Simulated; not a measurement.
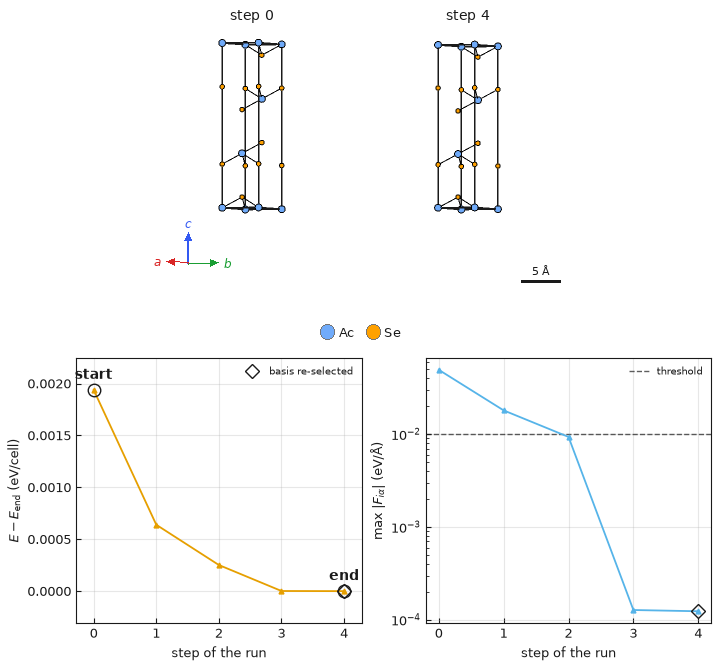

First and last geometry of a relaxation of solid AcSe2 (built on the CdCl2 type) (coarse preliminary run), with the history of the run. A ball-and-stick model of the conventional cell (3 times the calculation's cell), seen from a free direction. Lengths and directions refer to the drawn axes.

Case: volume 46.304 Å^3/atom.

All numbers below come from DFT PBE, scalar-relativistic, plane waves, PAW. (plane-wave cutoff 600 eV; k-point mesh 6 × 6 × 6; occupations gaussian; smearing width 0.05 eV; no spin polarisation; cell relaxed at fixed volume; force threshold 0.01 eV/Å; at most 40 steps)

> Read the history and describe the run.

It converged. The largest moves relative to the cell, 0.014 Å, are those of Se atoms. Ac stays in place. The drawn cell changes at constant volume: a = b 4.753 → 4.781 Å (+0.6 %), c 21.302 → 21.050 Å (−1.2 %). Some distances before and after: Ac–Se 3.103 → 3.116 Å. The space group stays R-3m (No. 166). The energy falls by 1.9 meV per cell of the calculation in 3 accepted moves (4 points after the start). Largest force component: 0.049 eV/Å at the start, 0.00012 eV/Å at the end. Pressure: −0.19 GPa at the start and −0.58 GPa at the end. The SCF was repeated once at an unchanged geometry on a basis and grid sized afresh for the cell, which shifted the energy by less than 0.05 meV per cell of the calculation at most.

The PBE fixed-volume relaxation behind this (3 atoms in its input) needed 82 s on 2 threads (processor not recorded). The program was a development build.
